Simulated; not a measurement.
Run report: TiH₄ClO₄, molecular dynamics (part 1 of 3)

System: TiH₄ClO₄, multiplicity 2.
Method: UHF/def2-SVP.

It belongs to a series of runs on one base structure; here: dynamics from the highest image of the converged band. Figures and captions count atoms from 1; the log counts them from 0 in places.

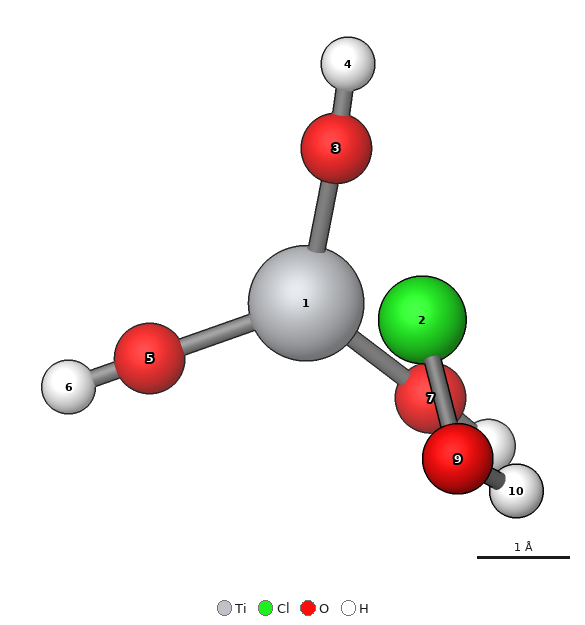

Fig. 1: The input geometry (ball-and-stick view, seen at a tilt; atoms are numbered from 1 in the order of the input). Sticks mark near contacts. Bond lengths as drawn: Cl–O 1.67 Å, H–O 0.94 to 0.95 Å and O–Ti 1.81 to 1.82 Å.

Input file:
```yaml
crystal:
  periodic: [false, false, false]
  atoms:
    - { symbol: Ti, position_ang: [-0.205424, -0.275845, -0.261533] }
    - { symbol: Cl, position_ang: [0.819462, 0.299003, 2.915624] }
    - { symbol: O, position_ang: [1.602008, -0.076265, -0.257312] }
    - { symbol: H, position_ang: [2.525387, -0.014381, -0.416233] }
    - { symbol: O, position_ang: [-1.256821, 1.043299, -0.915425] }
    - { symbol: H, position_ang: [-1.806737, 1.715252, -1.272658] }
    - { symbol: O, position_ang: [-0.956978, -1.854176, 0.231289] }
    - { symbol: H, position_ang: [-1.393574, -2.676653, 0.350985] }
    - { symbol: O, position_ang: [-0.310698, 0.141968, 4.131894] }
    - { symbol: H, position_ang: [-0.623226, -0.7518, 4.067567] }
magnetization:
  spin_polarized: true
  initial_magnetization: 1
basis:
  gaussian: { orbitals: def2-SVP }
hamiltonian:
  xc: hf
md:
  timestep: 0.5
  n_steps: 200
  ensemble: nve
  temperature: 100.0
  initial_velocities: maxwell_boltzmann
  seed: 7533
```

Run on 4 threads of Intel Xeon (Granite Rapids), 32 GiB of memory available, shared host.

Launch command:
```bash
dft run input.yaml --threads 4 --pin off --max-ram 5120MiB --backend cpu --events-out ev --progress --plain --runs-dir out
```

Output:
```
Engine: dft, x86_64-unknown-linux-gnu
Functional definition: HF
  exchange = exact_x
  correlation = 0
1353 factors; integrals over basis functions are off by at most 6.4e-4 eV
mean field evaluation 1: about -43775.0163 eV, gradient 5.2e1 eV
mean field evaluation 2: about -43775.1557 eV, gradient 5.2e1 eV
mean field evaluation 4: about -43789.6138 eV, gradient 7.2e0 eV
mean field evaluation 8: about -43790.9647 eV, gradient 3.7e-1 eV
mean field evaluation 16: about -43791.0134 eV, gradient 2.4e-5 eV
mean field evaluation 32: about -43789.6134 eV, gradient 1.5e1 eV
mean field evaluation 64: about -43790.4153 eV, gradient 7.7e-1 eV
mean field evaluation 96: about -43776.1029 eV, gradient 3.7e1 eV
mean field evaluation 128: about -43790.8584 eV, gradient 5.5e-1 eV
mean field evaluation 160: about -43786.6171 eV, gradient 7.7e0 eV
mean field evaluation 192: about -43783.3889 eV, gradient 4.3e0 eV
mean field evaluation 224: about -43782.8111 eV, gradient 6.5e0 eV
mean field -43791.01340540 eV, -1609.2900600335 hartree, gradient 2.4e-5 eV, S^2 0.753783; 2 other end points of the search recorded, 0 dependent functions left out
the calculation of the forces begins
reference -43791.01340540 eV, -1609.2900600335 hartree; 38, 37 occupied and 87, 88 virtual orbitals, 1353 factors
md step     0: t =     0.00 fs  T =   100.0 K  F+E_penalty+E_count = -43791.01340540 eV  E_kin = 0.103408 eV  conserved = -43790.90999740 eV  (346 SCF iters)
these checks for a lower state are left out or cut short: starts, cluster_reference, orbital_swaps, neighbouring_geometries, increment
1353 factors; integrals over basis functions are off by at most 6.3e-4 eV
mean field evaluation 256: about -43791.0101 eV, gradient 8.0e-1 eV
mean field -43791.01287466 eV, -1609.2900405291 hartree, gradient 2.5e-5 eV, S^2 0.753782; 0 other end points of the search recorded, 0 dependent functions left out
the calculation of the forces begins
reference -43791.01287466 eV, -1609.2900405291 hartree; 38, 37 occupied and 87, 88 virtual orbitals, 1353 factors
md step     1: t =     0.50 fs  T =    99.5 K  F+E_penalty+E_count = -43791.01287466 eV  E_kin = 0.102892 eV  conserved = -43790.90998290 eV  (77 SCF iters)
[... from here on the SCF iterations and repeated set-up lines of each step are left out, up to the last step ...]
md step     2: t =     1.00 fs  T =    98.3 K  F+E_penalty+E_count = -43791.01161265 eV  E_kin = 0.101659 eV  conserved = -43790.90995333 eV  (78 SCF iters)
md step     3: t =     1.50 fs  T =    96.8 K  F+E_penalty+E_count = -43791.01006311 eV  E_kin = 0.100136 eV  conserved = -43790.90992725 eV  (77 SCF iters)
md step     4: t =     2.00 fs  T =    95.4 K  F+E_penalty+E_count = -43791.00861955 eV  E_kin = 0.098698 eV  conserved = -43790.90992123 eV  (78 SCF iters)
md step     5: t =     2.50 fs  T =    94.2 K  F+E_penalty+E_count = -43791.00737455 eV  E_kin = 0.097437 eV  conserved = -43790.90993804 eV  (77 SCF iters)
md step     6: t =     3.00 fs  T =    92.9 K  F+E_penalty+E_count = -43791.00607729 eV  E_kin = 0.096113 eV  conserved = -43790.90996472 eV  (75 SCF iters)
md step     7: t =     3.50 fs  T =    91.2 K  F+E_penalty+E_count = -43791.00432894 eV  E_kin = 0.094347 eV  conserved = -43790.90998202 eV  (76 SCF iters)
md step     8: t =     4.00 fs  T =    88.9 K  F+E_penalty+E_count = -43791.00187432 eV  E_kin = 0.091897 eV  conserved = -43790.90997762 eV  (75 SCF iters)
md step     9: t =     4.50 fs  T =    85.9 K  F+E_penalty+E_count = -43790.99879023 eV  E_kin = 0.088837 eV  conserved = -43790.90995335 eV  (76 SCF iters)
md step    10: t =     5.00 fs  T =    82.7 K  F+E_penalty+E_count = -43790.99545819 eV  E_kin = 0.085535 eV  conserved = -43790.90992286 eV  (75 SCF iters)
md step    11: t =     5.50 fs  T =    79.7 K  F+E_penalty+E_count = -43790.99235489 eV  E_kin = 0.082452 eV  conserved = -43790.90990271 eV  (75 SCF iters)
md step    12: t =     6.00 fs  T =    77.3 K  F+E_penalty+E_count = -43790.98979547 eV  E_kin = 0.079892 eV  conserved = -43790.90990297 eV  (75 SCF iters)
md step    13: t =     6.50 fs  T =    75.3 K  F+E_penalty+E_count = -43790.98777599 eV  E_kin = 0.077854 eV  conserved = -43790.90992204 eV  (75 SCF iters)
md step    14: t =     7.00 fs  T =    73.5 K  F+E_penalty+E_count = -43790.98599934 eV  E_kin = 0.076052 eV  conserved = -43790.90994734 eV  (75 SCF iters)
md step    15: t =     7.50 fs  T =    71.7 K  F+E_penalty+E_count = -43790.98407115 eV  E_kin = 0.074109 eV  conserved = -43790.90996214 eV  (76 SCF iters)
md step    16: t =     8.00 fs  T =    69.4 K  F+E_penalty+E_count = -43790.98175903 eV  E_kin = 0.071804 eV  conserved = -43790.90995536 eV  (75 SCF iters)
md step    17: t =     8.50 fs  T =    67.0 K  F+E_penalty+E_count = -43790.97916202 eV  E_kin = 0.069233 eV  conserved = -43790.90992930 eV  (74 SCF iters)
md step    18: t =     9.00 fs  T =    64.6 K  F+E_penalty+E_count = -43790.97667424 eV  E_kin = 0.066775 eV  conserved = -43790.90989941 eV  (74 SCF iters)
md step    19: t =     9.50 fs  T =    62.7 K  F+E_penalty+E_count = -43790.97474862 eV  E_kin = 0.064864 eV  conserved = -43790.90988469 eV  (75 SCF iters)
md step    20: t =    10.00 fs  T =    61.6 K  F+E_penalty+E_count = -43790.97360873 eV  E_kin = 0.063714 eV  conserved = -43790.90989443 eV  (77 SCF iters)
md step    21: t =    10.50 fs  T =    61.1 K  F+E_penalty+E_count = -43790.97310823 eV  E_kin = 0.063187 eV  conserved = -43790.90992142 eV  (79 SCF iters)
md step    22: t =    11.00 fs  T =    60.8 K  F+E_penalty+E_count = -43790.97283913 eV  E_kin = 0.062892 eV  conserved = -43790.90994732 eV  (79 SCF iters)
md step    23: t =    11.50 fs  T =    60.4 K  F+E_penalty+E_count = -43790.97240936 eV  E_kin = 0.062454 eV  conserved = -43790.90995557 eV  (82 SCF iters)
md step    24: t =    12.00 fs  T =    59.7 K  F+E_penalty+E_count = -43790.97169564 eV  E_kin = 0.061754 eV  conserved = -43790.90994189 eV  (81 SCF iters)
md step    25: t =    12.50 fs  T =    59.0 K  F+E_penalty+E_count = -43790.97091058 eV  E_kin = 0.060995 eV  conserved = -43790.90991578 eV  (80 SCF iters)
md step    26: t =    13.00 fs  T =    58.6 K  F+E_penalty+E_count = -43790.97045839 eV  E_kin = 0.060565 eV  conserved = -43790.90989363 eV  (79 SCF iters)
md step    27: t =    13.50 fs  T =    58.8 K  F+E_penalty+E_count = -43790.97068178 eV  E_kin = 0.060793 eV  conserved = -43790.90988900 eV  (81 SCF iters)
md step    28: t =    14.00 fs  T =    59.7 K  F+E_penalty+E_count = -43790.97165157 eV  E_kin = 0.061746 eV  conserved = -43790.90990526 eV  (79 SCF iters)
md step    29: t =    14.50 fs  T =    61.1 K  F+E_penalty+E_count = -43790.97311455 eV  E_kin = 0.063181 eV  conserved = -43790.90993379 eV  (80 SCF iters)
md step    30: t =    15.00 fs  T =    62.5 K  F+E_penalty+E_count = -43790.97462793 eV  E_kin = 0.064669 eV  conserved = -43790.90995853 eV  (80 SCF iters)
md step    31: t =    15.50 fs  T =    63.7 K  F+E_penalty+E_count = -43790.97580893 eV  E_kin = 0.065844 eV  conserved = -43790.90996487 eV  (79 SCF iters)
md step    32: t =    16.00 fs  T =    64.4 K  F+E_penalty+E_count = -43790.97655863 eV  E_kin = 0.066610 eV  conserved = -43790.90994907 eV  (79 SCF iters)
md step    33: t =    16.50 fs  T =    65.0 K  F+E_penalty+E_count = -43790.97711759 eV  E_kin = 0.067196 eV  conserved = -43790.90992172 eV  (80 SCF iters)
md step    34: t =    17.00 fs  T =    65.8 K  F+E_penalty+E_count = -43790.97790180 eV  E_kin = 0.068000 eV  conserved = -43790.90990191 eV  (80 SCF iters)
md step    35: t =    17.50 fs  T =    67.0 K  F+E_penalty+E_count = -43790.97921199 eV  E_kin = 0.069308 eV  conserved = -43790.90990428 eV  (78 SCF iters)
md step    36: t =    18.00 fs  T =    68.7 K  F+E_penalty+E_count = -43790.98101108 eV  E_kin = 0.071082 eV  conserved = -43790.90992859 eV  (79 SCF iters)
md step    37: t =    18.50 fs  T =    70.6 K  F+E_penalty+E_count = -43790.98292788 eV  E_kin = 0.072968 eV  conserved = -43790.90995984 eV  (80 SCF iters)
md step    38: t =    19.00 fs  T =    72.0 K  F+E_penalty+E_count = -43790.98448404 eV  E_kin = 0.074505 eV  conserved = -43790.90997904 eV  (79 SCF iters)
md step    39: t =    19.50 fs  T =    72.9 K  F+E_penalty+E_count = -43790.98538275 eV  E_kin = 0.075407 eV  conserved = -43790.90997610 eV  (79 SCF iters)
md step    40: t =    20.00 fs  T =    73.2 K  F+E_penalty+E_count = -43790.98566683 eV  E_kin = 0.075712 eV  conserved = -43790.90995500 eV  (78 SCF iters)
md step    41: t =    20.50 fs  T =    73.2 K  F+E_penalty+E_count = -43790.98565937 eV  E_kin = 0.075729 eV  conserved = -43790.90993028 eV  (77 SCF iters)
md step    42: t =    21.00 fs  T =    73.3 K  F+E_penalty+E_count = -43790.98574118 eV  E_kin = 0.075823 eV  conserved = -43790.90991772 eV  (80 SCF iters)
md step    43: t =    21.50 fs  T =    73.7 K  F+E_penalty+E_count = -43790.98610639 eV  E_kin = 0.076181 eV  conserved = -43790.90992554 eV  (78 SCF iters)
md step    44: t =    22.00 fs  T =    74.2 K  F+E_penalty+E_count = -43790.98663477 eV  E_kin = 0.076685 eV  conserved = -43790.90995003 eV  (76 SCF iters)
md step    45: t =    22.50 fs  T =    74.4 K  F+E_penalty+E_count = -43790.98694974 eV  E_kin = 0.076972 eV  conserved = -43790.90997742 eV  (78 SCF iters)
md step    46: t =    23.00 fs  T =    74.1 K  F+E_penalty+E_count = -43790.98663220 eV  E_kin = 0.076641 eV  conserved = -43790.90999129 eV  (78 SCF iters)
md step    47: t =    23.50 fs  T =    73.0 K  F+E_penalty+E_count = -43790.98547352 eV  E_kin = 0.075491 eV  conserved = -43790.90998237 eV  (78 SCF iters)
md step    48: t =    24.00 fs  T =    71.2 K  F+E_penalty+E_count = -43790.98361577 eV  E_kin = 0.073661 eV  conserved = -43790.90995520 eV  (78 SCF iters)
md step    49: t =    24.50 fs  T =    69.2 K  F+E_penalty+E_count = -43790.98147907 eV  E_kin = 0.071553 eV  conserved = -43790.90992651 eV  (78 SCF iters)
md step    50: t =    25.00 fs  T =    67.3 K  F+E_penalty+E_count = -43790.97950512 eV  E_kin = 0.069591 eV  conserved = -43790.90991449 eV  (79 SCF iters)
md step    51: t =    25.50 fs  T =    65.7 K  F+E_penalty+E_count = -43790.97788049 eV  E_kin = 0.067954 eV  conserved = -43790.90992604 eV  (80 SCF iters)
md step    52: t =    26.00 fs  T =    64.3 K  F+E_penalty+E_count = -43790.97643195 eV  E_kin = 0.066480 eV  conserved = -43790.90995175 eV  (80 SCF iters)
md step    53: t =    26.50 fs  T =    62.7 K  F+E_penalty+E_count = -43790.97476881 eV  E_kin = 0.064796 eV  conserved = -43790.90997283 eV  (78 SCF iters)
md step    54: t =    27.00 fs  T =    60.5 K  F+E_penalty+E_count = -43790.97256877 eV  E_kin = 0.062595 eV  conserved = -43790.90997421 eV  (78 SCF iters)
md step    55: t =    27.50 fs  T =    57.9 K  F+E_penalty+E_count = -43790.96980976 eV  E_kin = 0.059856 eV  conserved = -43790.90995389 eV  (79 SCF iters)
md step    56: t =    28.00 fs  T =    55.0 K  F+E_penalty+E_count = -43790.96680342 eV  E_kin = 0.056881 eV  conserved = -43790.90992279 eV  (79 SCF iters)
md step    57: t =    28.50 fs  T =    52.3 K  F+E_penalty+E_count = -43790.96402707 eV  E_kin = 0.054129 eV  conserved = -43790.90989794 eV  (77 SCF iters)
md step    58: t =    29.00 fs  T =    50.3 K  F+E_penalty+E_count = -43790.96186582 eV  E_kin = 0.051974 eV  conserved = -43790.90989177 eV  (78 SCF iters)
md step    59: t =    29.50 fs  T =    48.8 K  F+E_penalty+E_count = -43790.96041798 eV  E_kin = 0.050512 eV  conserved = -43790.90990592 eV  (79 SCF iters)
md step    60: t =    30.00 fs  T =    47.9 K  F+E_penalty+E_count = -43790.95946741 eV  E_kin = 0.049537 eV  conserved = -43790.90993061 eV  (79 SCF iters)
md step    61: t =    30.50 fs  T =    47.1 K  F+E_penalty+E_count = -43790.95863672 eV  E_kin = 0.048687 eV  conserved = -43790.90994953 eV  (79 SCF iters)
md step    62: t =    31.00 fs  T =    46.1 K  F+E_penalty+E_count = -43790.95763921 eV  E_kin = 0.047690 eV  conserved = -43790.90994926 eV  (78 SCF iters)
md step    63: t =    31.50 fs  T =    45.0 K  F+E_penalty+E_count = -43790.95648382 eV  E_kin = 0.046556 eV  conserved = -43790.90992808 eV  (78 SCF iters)
md step    64: t =    32.00 fs  T =    44.1 K  F+E_penalty+E_count = -43790.95549848 eV  E_kin = 0.045600 eV  conserved = -43790.90989836 eV  (80 SCF iters)
md step    65: t =    32.50 fs  T =    43.8 K  F+E_penalty+E_count = -43790.95513901 eV  E_kin = 0.045260 eV  conserved = -43790.90987935 eV  (78 SCF iters)
md step    66: t =    33.00 fs  T =    44.3 K  F+E_penalty+E_count = -43790.95569560 eV  E_kin = 0.045812 eV  conserved = -43790.90988408 eV  (78 SCF iters)
md step    67: t =    33.50 fs  T =    45.6 K  F+E_penalty+E_count = -43790.95709567 eV  E_kin = 0.047186 eV  conserved = -43790.90990987 eV  (79 SCF iters)
md step    68: t =    34.00 fs  T =    47.4 K  F+E_penalty+E_count = -43790.95894433 eV  E_kin = 0.049004 eV  conserved = -43790.90994032 eV  (78 SCF iters)
md step    69: t =    34.50 fs  T =    49.1 K  F+E_penalty+E_count = -43790.96077336 eV  E_kin = 0.050816 eV  conserved = -43790.90995697 eV  (81 SCF iters)
md step    70: t =    35.00 fs  T =    50.6 K  F+E_penalty+E_count = -43790.96232372 eV  E_kin = 0.052372 eV  conserved = -43790.90995141 eV  (80 SCF iters)
md step    71: t =    35.50 fs  T =    52.0 K  F+E_penalty+E_count = -43790.96367651 eV  E_kin = 0.053747 eV  conserved = -43790.90992957 eV  (80 SCF iters)
md step    72: t =    36.00 fs  T =    53.4 K  F+E_penalty+E_count = -43790.96516486 eV  E_kin = 0.055258 eV  conserved = -43790.90990678 eV  (80 SCF iters)
md step    73: t =    36.50 fs  T =    55.4 K  F+E_penalty+E_count = -43790.96713800 eV  E_kin = 0.057240 eV  conserved = -43790.90989831 eV  (80 SCF iters)
md step    74: t =    37.00 fs  T =    57.8 K  F+E_penalty+E_count = -43790.96972468 eV  E_kin = 0.059814 eV  conserved = -43790.90991078 eV  (81 SCF iters)
md step    75: t =    37.50 fs  T =    60.7 K  F+E_penalty+E_count = -43790.97272905 eV  E_kin = 0.062790 eV  conserved = -43790.90993891 eV  (80 SCF iters)
md step    76: t =    38.00 fs  T =    63.6 K  F+E_penalty+E_count = -43790.97571491 eV  E_kin = 0.065747 eV  conserved = -43790.90996802 eV  (80 SCF iters)
md step    77: t =    38.50 fs  T =    66.0 K  F+E_penalty+E_count = -43790.97823477 eV  E_kin = 0.068253 eV  conserved = -43790.90998163 eV  (82 SCF iters)
md step    78: t =    39.00 fs  T =    67.8 K  F+E_penalty+E_count = -43790.98007860 eV  E_kin = 0.070106 eV  conserved = -43790.90997231 eV  (80 SCF iters)
md step    79: t =    39.50 fs  T =    69.1 K  F+E_penalty+E_count = -43790.98138774 eV  E_kin = 0.071441 eV  conserved = -43790.90994677 eV  (80 SCF iters)
md step    80: t =    40.00 fs  T =    70.2 K  F+E_penalty+E_count = -43790.98255022 eV  E_kin = 0.072627 eV  conserved = -43790.90992283 eV  (81 SCF iters)
md step    81: t =    40.50 fs  T =    71.6 K  F+E_penalty+E_count = -43790.98392824 eV  E_kin = 0.074010 eV  conserved = -43790.90991784 eV  (80 SCF iters)
md step    82: t =    41.00 fs  T =    73.2 K  F+E_penalty+E_count = -43790.98559584 eV  E_kin = 0.075660 eV  conserved = -43790.90993618 eV  (80 SCF iters)
md step    83: t =    41.50 fs  T =    74.8 K  F+E_penalty+E_count = -43790.98727226 eV  E_kin = 0.077306 eV  conserved = -43790.90996615 eV  (80 SCF iters)
md step    84: t =    42.00 fs  T =    75.9 K  F+E_penalty+E_count = -43790.98849947 eV  E_kin = 0.078511 eV  conserved = -43790.90998845 eV  (391 SCF iters)
md step    85: t =    42.50 fs  T =    76.3 K  F+E_penalty+E_count = -43790.98893623 eV  E_kin = 0.078947 eV  conserved = -43790.90998942 eV  (80 SCF iters)
md step    86: t =    43.00 fs  T =    76.0 K  F+E_penalty+E_count = -43790.98856781 eV  E_kin = 0.078599 eV  conserved = -43790.90996924 eV  (81 SCF iters)
md step    87: t =    43.50 fs  T =    75.2 K  F+E_penalty+E_count = -43790.98770455 eV  E_kin = 0.077764 eV  conserved = -43790.90994067 eV  (81 SCF iters)
md step    88: t =    44.00 fs  T =    74.3 K  F+E_penalty+E_count = -43790.98678739 eV  E_kin = 0.076867 eV  conserved = -43790.90992044 eV  (80 SCF iters)
md step    89: t =    44.50 fs  T =    73.7 K  F+E_penalty+E_count = -43790.98612895 eV  E_kin = 0.076209 eV  conserved = -43790.90991973 eV  (80 SCF iters)
md step    90: t =    45.00 fs  T =    73.3 K  F+E_penalty+E_count = -43790.98573961 eV  E_kin = 0.075801 eV  conserved = -43790.90993821 eV  (80 SCF iters)
md step    91: t =    45.50 fs  T =    72.9 K  F+E_penalty+E_count = -43790.98533256 eV  E_kin = 0.075368 eV  conserved = -43790.90996420 eV  (80 SCF iters)
md step    92: t =    46.00 fs  T =    72.1 K  F+E_penalty+E_count = -43790.98450524 eV  E_kin = 0.074524 eV  conserved = -43790.90998089 eV  (80 SCF iters)
md step    93: t =    46.50 fs  T =    70.6 K  F+E_penalty+E_count = -43790.98299877 eV  E_kin = 0.073022 eV  conserved = -43790.90997628 eV  (81 SCF iters)
md step    94: t =    47.00 fs  T =    68.6 K  F+E_penalty+E_count = -43790.98088238 eV  E_kin = 0.070931 eV  conserved = -43790.90995110 eV  (82 SCF iters)
md step    95: t =    47.50 fs  T =    66.4 K  F+E_penalty+E_count = -43790.97853922 eV  E_kin = 0.068619 eV  conserved = -43790.90991989 eV  (81 SCF iters)
md step    96: t =    48.00 fs  T =    64.3 K  F+E_penalty+E_count = -43790.97644372 eV  E_kin = 0.066542 eV  conserved = -43790.90990204 eV  (81 SCF iters)
md step    97: t =    48.50 fs  T =    62.8 K  F+E_penalty+E_count = -43790.97486787 eV  E_kin = 0.064960 eV  conserved = -43790.90990826 eV  (82 SCF iters)
md step    98: t =    49.00 fs  T =    61.7 K  F+E_penalty+E_count = -43790.97371902 eV  E_kin = 0.063786 eV  conserved = -43790.90993287 eV  (84 SCF iters)
md step    99: t =    49.50 fs  T =    60.6 K  F+E_penalty+E_count = -43790.97262589 eV  E_kin = 0.062668 eV  conserved = -43790.90995796 eV  (80 SCF iters)
md step   100: t =    50.00 fs  T =    59.2 K  F+E_penalty+E_count = -43790.97120970 eV  E_kin = 0.061244 eV  conserved = -43790.90996613 eV  (81 SCF iters)
md step   101: t =    50.50 fs  T =    57.4 K  F+E_penalty+E_count = -43790.96934951 eV  E_kin = 0.059398 eV  conserved = -43790.90995180 eV  (81 SCF iters)
md step   102: t =    51.00 fs  T =    55.5 K  F+E_penalty+E_count = -43790.96726975 eV  E_kin = 0.057346 eV  conserved = -43790.90992350 eV  (80 SCF iters)
md step   103: t =    51.50 fs  T =    53.7 K  F+E_penalty+E_count = -43790.96541020 eV  E_kin = 0.055513 eV  conserved = -43790.90989764 eV  (82 SCF iters)
```

The run behind this (10 atoms in its input) took 5.5 min of wall time on 4 threads of Intel Xeon 6975P-C (Granite Rapids). The machine was shared with other jobs. The program was a development build.
